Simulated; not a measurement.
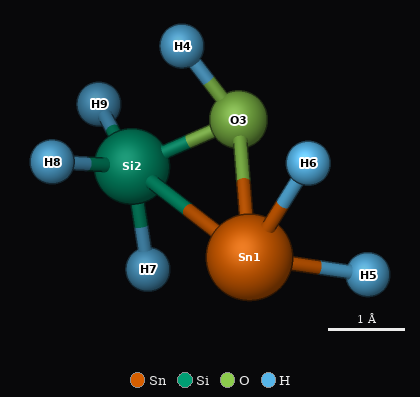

The starting structure (ball-and-stick view, seen at a tilt; atoms are numbered from 1 in the order of the input). Sticks mark near contacts. Bond lengths as drawn: H–O 1.25 Å, H–Si 1.46 to 1.47 Å, H–Sn 1.78 to 1.80 Å, O–Si 1.62 Å, O–Sn 2.47 Å and Si–Sn 2.93 Å.

# SnSiH6O: geometry relaxation

SnSiH6O, computed with RKS B3LYP-D4/def2-SVP.

The input holds or restrains some coordinates. It belongs to a series of runs on one base structure; here: pulled along the bonds that form and break, towards end A. Figures and captions count atoms from 1; the log counts them from 0 in places.

**Output**
```
The last accepted step is kept in [file] (removed where the run ends without a failure and the disk answers)
Engine: dft, aarch64-unknown-linux-gnu
Functional definition: B3LYP
  parameter a0 = 0.2
  parameter ax = 0.72
  parameter ac = 0.81
  exchange = (1 - a0 - ax)*slater_x + ax*b88_x + a0*exact_x
  correlation = (1 - ac)*vwn_rpa_c + ac*lyp_c
1011 factors; integrals over basis functions are off by at most 4.9e-4 eV
mean field evaluation 1: about -15846.0790 eV, gradient 4.4e1 eV
mean field evaluation 2: about -15831.5241 eV, gradient 9.5e1 eV
mean field evaluation 4: about -15850.0903 eV, gradient 2.0e0 eV
mean field evaluation 8: about -15850.1034 eV, gradient 1.9e-2 eV
mean field -15850.10338079 eV, -582.4805556579 hartree, gradient 6.9e-5 eV, S^2 0.000000; 0 other end points of the search recorded, 0 dependent functions left out
the calculation of the forces begins
reference -15850.10364700 eV, -582.4805654410 hartree; 25, 25 occupied and 63, 63 virtual orbitals, 1011 factors
relax step   1: F+E_penalty+E_count = -15850.42115530 eV  Δ(F+E_penalty+E_count) = +0.000e0 eV  max|allowed force component| = 4.480e0 eV/Å  E_restraint = 14.46485326 eV  max|allowed force component, restraints' pulls added| = 2.280e1 eV/Å  Δτ_max = 0.0000 Å  (23 SCF iters, accepted)
  distance H 3 - Si 1 = 1.8832 Å
  distance Sn 0 - Si 1 = 2.9293 Å
  distance H 3 - O 2 = 1.2527 Å
these checks for a lower state are left out or cut short: starts, cluster_reference, orbital_swaps, neighbouring_geometries, increment
1011 factors; integrals over basis functions are off by at most 5.7e-4 eV
mean field evaluation 16: about -15850.6356 eV, gradient 4.9e-1 eV
mean field -15850.63609555 eV, -582.5001325646 hartree, gradient 7.7e-5 eV, S^2 0.000000; 0 other end points of the search recorded, 0 dependent functions left out
the calculation of the forces begins
reference -15850.63636116 eV, -582.5001423253 hartree; 25, 25 occupied and 63, 63 virtual orbitals, 1011 factors
relax step   2: F+E_penalty+E_count = -15850.95463769 eV  Δ(F+E_penalty+E_count) = -5.335e-1 eV  max|allowed force component| = 4.451e0 eV/Å  E_restraint = 5.87752759 eV  max|allowed force component, restraints' pulls added| = 1.236e1 eV/Å  Δτ_max = 0.1949 Å  (28 SCF iters, accepted)
  distance H 3 - Si 1 = 2.1967 Å
  distance Sn 0 - Si 1 = 2.7821 Å
  distance H 3 - O 2 = 1.1660 Å
these checks for a lower state are left out or cut short: starts, cluster_reference, orbital_swaps, neighbouring_geometries, increment
1011 factors; integrals over basis functions are off by at most 6.7e-4 eV
mean field -15850.74678075 eV, -582.5042001705 hartree, gradient 2.3e-5 eV, S^2 0.000000; 0 other end points of the search recorded, 0 dependent functions left out
the calculation of the forces begins
reference -15850.74704413 eV, -582.5042098497 hartree; 25, 25 occupied and 63, 63 virtual orbitals, 1011 factors
relax step   3: F+E_penalty+E_count = -15851.05996961 eV  Δ(F+E_penalty+E_count) = -1.053e-1 eV  max|allowed force component| = 5.736e0 eV/Å  E_restraint = 1.69040374 eV  max|allowed force component, restraints' pulls added| = 5.116e0 eV/Å  Δτ_max = 0.1948 Å  (26 SCF iters, accepted)
  distance H 3 - Si 1 = 2.4443 Å
  distance Sn 0 - Si 1 = 2.6677 Å
  distance H 3 - O 2 = 1.0624 Å
these checks for a lower state are left out or cut short: starts, cluster_reference, orbital_swaps, neighbouring_geometries, increment
1011 factors; integrals over basis functions are off by at most 5.9e-4 eV
mean field evaluation 32: about -15850.9451 eV, gradient 1.2e-3 eV
mean field -15850.94508220 eV, -582.5114876144 hartree, gradient 1.5e-5 eV, S^2 0.000000; 0 other end points of the search recorded, 0 dependent functions left out
the calculation of the forces begins
reference -15850.94534588 eV, -582.5114973044 hartree; 25, 25 occupied and 63, 63 virtual orbitals, 1011 factors
relax step   4: F+E_penalty+E_count = -15851.25161882 eV  Δ(F+E_penalty+E_count) = -1.916e-1 eV  max|allowed force component| = 3.923e0 eV/Å  E_restraint = 0.45155287 eV  max|allowed force component, restraints' pulls added| = 1.520e0 eV/Å  Δτ_max = 0.1946 Å  (27 SCF iters, accepted)
  distance H 3 - Si 1 = 2.5947 Å
  distance Sn 0 - Si 1 = 2.6122 Å
  distance H 3 - O 2 = 1.0125 Å
these checks for a lower state are left out or cut short: starts, cluster_reference, orbital_swaps, neighbouring_geometries, increment
1011 factors; integrals over basis functions are off by at most 5.0e-4 eV
mean field -15851.05399317 eV, -582.5154900187 hartree, gradient 7.7e-6 eV, S^2 0.000000; 0 other end points of the search recorded, 0 dependent functions left out
the calculation of the forces begins
reference -15851.05426099 eV, -582.5154998608 hartree; 25, 25 occupied and 63, 63 virtual orbitals, 1011 factors
relax step   5: F+E_penalty+E_count = -15851.35810019 eV  Δ(F+E_penalty+E_count) = -1.065e-1 eV  max|allowed force component| = 2.372e0 eV/Å  E_restraint = 0.18229249 eV  max|allowed force component, restraints' pulls added| = 1.067e0 eV/Å  Δτ_max = 0.1947 Å  (28 SCF iters, accepted)
  distance H 3 - Si 1 = 2.6671 Å
  distance Sn 0 - Si 1 = 2.5913 Å
  distance H 3 - O 2 = 1.0018 Å
these checks for a lower state are left out or cut short: starts, cluster_reference, orbital_swaps, neighbouring_geometries, increment
1011 factors; integrals over basis functions are off by at most 5.4e-4 eV
mean field -15851.10242760 eV, -582.5172699511 hartree, gradient 1.3e-5 eV, S^2 0.000000; 0 other end points of the search recorded, 0 dependent functions left out
the calculation of the forces begins
reference -15851.10269943 eV, -582.5172799406 hartree; 25, 25 occupied and 63, 63 virtual orbitals, 1011 factors
relax step   6: F+E_penalty+E_count = -15851.40567178 eV  Δ(F+E_penalty+E_count) = -4.757e-2 eV  max|allowed force component| = 2.364e0 eV/Å  E_restraint = 0.14049515 eV  max|allowed force component, restraints' pulls added| = 3.634e-1 eV/Å  Δτ_max = 0.2000 Å  (27 SCF iters, accepted)
  distance H 3 - Si 1 = 2.6742 Å
  distance Sn 0 - Si 1 = 2.5831 Å
  distance H 3 - O 2 = 0.9894 Å
these checks for a lower state are left out or cut short: starts, cluster_reference, orbital_swaps, neighbouring_geometries, increment
1011 factors; integrals over basis functions are off by at most 5.6e-4 eV
mean field -15851.15088226 eV, -582.5190506272 hartree, gradient 2.4e-5 eV, S^2 0.000000; 0 other end points of the search recorded, 0 dependent functions left out
the calculation of the forces begins
reference -15851.15115687 eV, -582.5190607187 hartree; 25, 25 occupied and 63, 63 virtual orbitals, 1011 factors
relax step   7: F+E_penalty+E_count = -15851.45355120 eV  Δ(F+E_penalty+E_count) = -4.788e-2 eV  max|allowed force component| = 2.146e0 eV/Å  E_restraint = 0.13240094 eV  max|allowed force component, restraints' pulls added| = 2.441e-1 eV/Å  Δτ_max = 0.2000 Å  (27 SCF iters, accepted)
  distance H 3 - Si 1 = 2.6780 Å
  distance Sn 0 - Si 1 = 2.5825 Å
  distance H 3 - O 2 = 0.9862 Å
these checks for a lower state are left out or cut short: starts, cluster_reference, orbital_swaps, neighbouring_geometries, increment
1011 factors; integrals over basis functions are off by at most 6.1e-4 eV
mean field -15851.16770273 eV, -582.5196687680 hartree, gradient 8.0e-6 eV, S^2 0.000000; 0 other end points of the search recorded, 0 dependent functions left out
the calculation of the forces begins
reference -15851.16797821 eV, -582.5196788918 hartree; 25, 25 occupied and 63, 63 virtual orbitals, 1011 factors
relax step   8: F+E_penalty+E_count = -15851.47017824 eV  Δ(F+E_penalty+E_count) = -1.663e-2 eV  max|allowed force component| = 2.070e0 eV/Å  E_restraint = 0.11966734 eV  max|allowed force component, restraints' pulls added| = 6.754e-2 eV/Å  Δτ_max = 0.2000 Å  (28 SCF iters, accepted)
  distance H 3 - Si 1 = 2.6806 Å
  distance Sn 0 - Si 1 = 2.5792 Å
  distance H 3 - O 2 = 0.9824 Å
1011 factors; integrals over basis functions are off by at most 6.1e-4 eV
mean field evaluation 64: about -15851.1677 eV, gradient 8.0e-6 eV
```

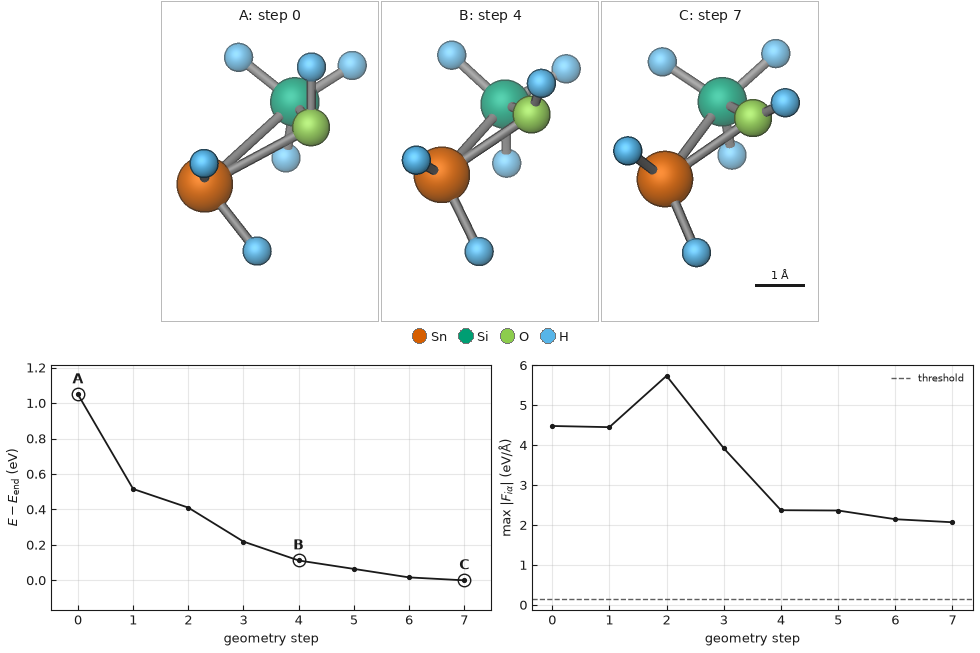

Frames of the restrained relaxation (ball-and-stick view, seen at an oblique angle) above the curves, on which the letters mark them (the first geometry is step 0 here and step 1 in the log).

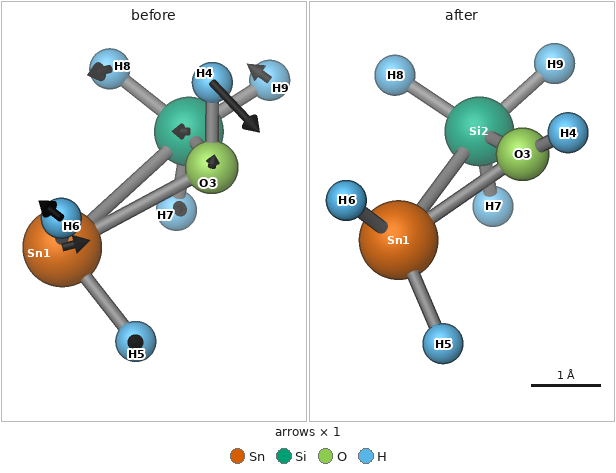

Before (left) and after (right) the restrained relaxation, at one scale (ball-and-stick view, seen at an oblique angle). The black arrows give the displacements, at true length. H4 moves most after the best rigid fit: 1.13 Å. By element the largest moves are H 1.13 Å, Sn 0.43 Å, Si 0.28 Å, O 0.21 Å. Among the contacts that change: Sn1–Si2 2.929 → 2.579 Å, Sn1–O3 2.470 → 2.196 Å, O3–H4 1.253 → 0.982 Å, Si2–O3 1.620 → 1.838 Å. Among the angles that change: Si2–O3–H4 80.8° → 141.9°, Si2–Sn1–H5 100.2° → 126.5°, Sn1–O3–H4 118.0° → 138.2°. Over 7 geometry steps the energy falls by 1.049 eV. The largest force component goes from 4.5 to 2.1 eV/Å. (Atoms are counted from 1 in the order of the input.)

```
mean field -15851.16770273 eV, -582.5196687680 hartree, gradient 8.0e-6 eV, S^2 0.000000; 1 other end points of the search recorded, 0 dependent functions left out
the calculation of the forces begins
reference -15851.16797821 eV, -582.5196788918 hartree; 25, 25 occupied and 63, 63 virtual orbitals, 1011 factors
Total energy: -15851.47045372 eV, -582.5307946618 hartree
Atom 0 at    -0.549429     1.354152     0.420755 Å, force    -1.564351     1.651603     0.639751 eV/Å
Atom 1 at     1.103381    -0.512484    -0.239589 Å, force     0.359344    -2.069590    -0.619710 eV/Å
Atom 2 at    -0.719864    -0.741882    -0.210750 Å, force     0.211211     0.209880     0.035839 eV/Å
Atom 3 at    -1.412968    -1.435916    -0.265075 Å, force     0.870585     0.188091    -0.013718 eV/Å
Atom 4 at    -1.762463     2.099720    -0.620943 Å, force     0.014744     0.000425     0.008074 eV/Å
Atom 5 at    -1.529334     1.280252     1.889186 Å, force     0.025476     0.023263    -0.020379 eV/Å
Atom 6 at     1.635084     0.283191    -1.377728 Å, force     0.067011    -0.018462    -0.019630 eV/Å
Atom 7 at     1.864108    -0.383426     1.034424 Å, force     0.014996     0.039873     0.026051 eV/Å
Atom 8 at     1.371485    -1.943806    -0.630280 Å, force     0.000984    -0.025083    -0.036279 eV/Å
Dipole moment:    -0.096181    -0.147307    -0.011680 e Å
```

**Trajectory as extended XYZ (Å, eV, eV/Å), 8 frames, from step=1 to step=8**
```
9
Properties=species:S:1:pos:R:3:forces:R:3 step=1 energy=-15850.42115
Sn   -0.4623    1.6877    0.6717   -1.0721   0.6513   0.4150
Si    0.9215   -0.6787   -0.3607    4.0868  -0.0429  -1.3334
O    -0.6938   -0.5529   -0.3407   -1.6678  -4.4802   3.7336
H    -0.5618   -1.5517    0.4037   -2.1384   3.9461  -2.7286
H    -1.4658    2.1061   -0.7381    0.0847   0.1381  -0.0675
H    -1.9651    1.2575    1.5601    0.1512   0.1083   0.0993
H     1.4810    0.3933   -1.1754    0.3064   0.3498  -0.2819
H     1.5096   -0.7053    0.9868    0.1199  -0.0553   0.3729
H     1.2367   -1.9562   -1.0074    0.1291  -0.6153  -0.2094
9
Properties=species:S:1:pos:R:3:forces:R:3 step=2 energy=-15850.95464
Sn   -0.4218    1.5979    0.6351   -1.9696   0.8703   0.5738
Si    1.0119   -0.5519   -0.3961    0.5999  -4.4506   0.9909
O    -0.6707   -0.6373   -0.2740   -0.9801  -3.5942   3.1218
H    -0.7547   -1.5640    0.4287   -0.1586   4.1311  -3.0193
H    -1.4631    2.1074   -0.7385    0.2460   0.0811   0.0401
H    -1.9607    1.2592    1.5602    0.4948   0.1792   0.0250
H     1.4987    0.4312   -1.2019    0.9793   2.0367  -1.6842
H     1.5180   -0.7018    0.9883    0.4639   0.2573   0.0176
H     1.2422   -1.9409   -1.0017    0.3245   0.4891  -0.0657
9
Properties=species:S:1:pos:R:3:forces:R:3 step=3 energy=-15851.05997
Sn   -0.4035    1.5083    0.5885   -2.5507   1.0116   0.7840
Si    1.0868   -0.4784   -0.3856   -1.3563  -5.7360   1.2604
O    -0.6780   -0.7355   -0.1858   -0.1198  -1.3636   1.3710
H    -0.9491   -1.5664    0.4180    1.0672   2.8277  -1.9265
H    -1.4515    2.1099   -0.7373    0.2671   0.0347  -0.0118
H    -1.9358    1.2670    1.5608    0.6197   0.2047   0.0426
H     1.5234    0.4908   -1.2509    0.8048   1.7352  -1.6102
H     1.5483   -0.6871    0.9961    0.7983   0.3527   0.1026
H     1.2595   -1.9087   -1.0037    0.4697   0.9331  -0.0121
9
Properties=species:S:1:pos:R:3:forces:R:3 step=4 energy=-15851.25162
Sn   -0.4594    1.3928    0.5558   -2.0205   1.3629   0.6292
Si    1.1183   -0.4829   -0.3476   -1.1182  -3.9230   0.2561
O    -0.7094   -0.7850   -0.1449    0.3713  -0.1810   0.3282
H    -1.1382   -1.5254    0.3965    1.2093   1.3943  -0.9865
H    -1.4299    2.1094   -0.7525    0.1278  -0.0141  -0.0429
H    -1.8862    1.2860    1.5916    0.1335   0.0806   0.2522
H     1.5415    0.5140   -1.2965    0.3463   0.5326  -0.5469
H     1.6408   -0.6569    1.0159    0.6904   0.2122   0.0595
H     1.3224   -1.8521   -1.0185    0.2602   0.5355   0.0510
9
Properties=species:S:1:pos:R:3:forces:R:3 step=5 energy=-15851.35810
Sn   -0.5306    1.3208    0.5219   -1.6566   1.7814   0.8557
Si    1.1125   -0.5067   -0.3001   -0.1185  -2.3716  -0.1633
O    -0.7328   -0.7806   -0.1554    0.1129  -0.4271   0.2149
H    -1.3025   -1.4526    0.3217    1.2789   0.7967  -0.7275
H    -1.4312    2.0823   -0.7997   -0.0310  -0.0336   0.0500
H    -1.8645    1.2968    1.7059    0.1817   0.0168  -0.0906
H     1.5634    0.4821   -1.3052    0.1009   0.1055  -0.0635
H     1.8041   -0.6279    1.0143    0.1714   0.1288  -0.1569
H     1.3816   -1.8143   -1.0034   -0.0397   0.0032   0.0811
9
Properties=species:S:1:pos:R:3:forces:R:3 step=6 energy=-15851.40567
Sn   -0.5375    1.3264    0.5133   -1.5853   1.6649   0.6100
Si    1.1109   -0.4999   -0.2740    0.1014  -2.3639  -0.4397
O    -0.7229   -0.7709   -0.2090    0.1309   0.1059   0.1652
H    -1.3552   -1.4528    0.1287    1.0802   0.4174  -0.3552
H    -1.5262    2.0833   -0.7460   -0.0074  -0.0080   0.0821
H    -1.7706    1.3063    1.7873    0.0972  -0.0245  -0.0548
H     1.5779    0.4053   -1.3545    0.0708   0.1175   0.0341
H     1.8344   -0.5414    1.0286    0.1113   0.1133  -0.1029
H     1.3893   -1.8564   -0.8744    0.0009  -0.0225   0.0612
9
Properties=species:S:1:pos:R:3:forces:R:3 step=7 energy=-15851.45355
Sn   -0.5401    1.3455    0.4623   -1.5456   1.6229   0.6086
Si    1.1070   -0.5117   -0.2498    0.1928  -2.1457  -0.6095
O    -0.7224   -0.7535   -0.2285    0.2011   0.1439   0.1160
H    -1.3904   -1.4612   -0.0680    0.9967   0.3411  -0.1554
H    -1.6460    2.1061   -0.6864   -0.0073  -0.0046   0.0453
H    -1.6385    1.2948    1.8456    0.0210  -0.0081  -0.0200
H     1.5847    0.3448   -1.3670    0.1162   0.0248   0.0259
H     1.8459   -0.4617    1.0438    0.0560   0.0732  -0.0506
H     1.3998   -1.9033   -0.7521   -0.0307  -0.0477   0.0397
9
Properties=species:S:1:pos:R:3:forces:R:3 step=8 energy=-15851.47018
Sn   -0.5494    1.3542    0.4208   -1.5644   1.6516   0.6398
Si    1.1034   -0.5125   -0.2396    0.3593  -2.0696  -0.6197
O    -0.7199   -0.7419   -0.2107    0.2112   0.2099   0.0358
H    -1.4130   -1.4359   -0.2651    0.8706   0.1881  -0.0137
H    -1.7625    2.0997   -0.6209    0.0147   0.0004   0.0081
H    -1.5293    1.2803    1.8892    0.0255   0.0233  -0.0204
H     1.6351    0.2832   -1.3777    0.0670  -0.0185  -0.0196
H     1.8641   -0.3834    1.0344    0.0150   0.0399   0.0261
H     1.3715   -1.9438   -0.6303    0.0010  -0.0251  -0.0363
```

The run was set up as follows.

**The input**
```yaml
crystal:
  periodic: [false, false, false]
  atoms:
    - { symbol: Sn, position_ang: [-0.4623, 1.6877, 0.6717] }
    - { symbol: Si, position_ang: [0.9215, -0.6787, -0.3607] }
    - { symbol: O, position_ang: [-0.6938, -0.5529, -0.3407] }
    - { symbol: H, position_ang: [-0.5618, -1.5517, 0.4037] }
    - { symbol: H, position_ang: [-1.4658, 2.1061, -0.7381] }
    - { symbol: H, position_ang: [-1.9651, 1.2575, 1.5601] }
    - { symbol: H, position_ang: [1.481, 0.3933, -1.1754] }
    - { symbol: H, position_ang: [1.5096, -0.7053, 0.9868] }
    - { symbol: H, position_ang: [1.2367, -1.9562, -1.0074] }
basis:
  gaussian: { orbitals: def2-SVP }
hamiltonian:
  xc: b3lyp
  dispersion: d4
relax:
  f_tol: 0.15
  max_steps: 25
  restrain:
    - { distance: [3, 1], at: 2.72, k: 30.0 }
    - { distance: [0, 1], at: 2.5, k: 30.0 }
    - { distance: [3, 2], at: 0.97, k: 30.0 }
```

Launched with:
```bash
dft run input.yaml --threads 2 --pin off --max-ram 3072MiB --backend cpu --events-out ev --progress --plain --runs-dir out
```

**Key numbers**

| quantity | value |
| --- | --- |
| outcome | converged under the restraints of the input |
| total energy | −15851.4705 eV |
| mean-field energy | −15851.1680 eV |
| largest force (length of the vector) at the end, held atoms and coordinates included | 2.363 eV/Å |
| hardware | 2 threads of Arm Neoverse V2, 24 GiB of memory available, shared host |
| wall time | 17 s (CPU time 32 s) |
| peak memory | 0.19 GiB |
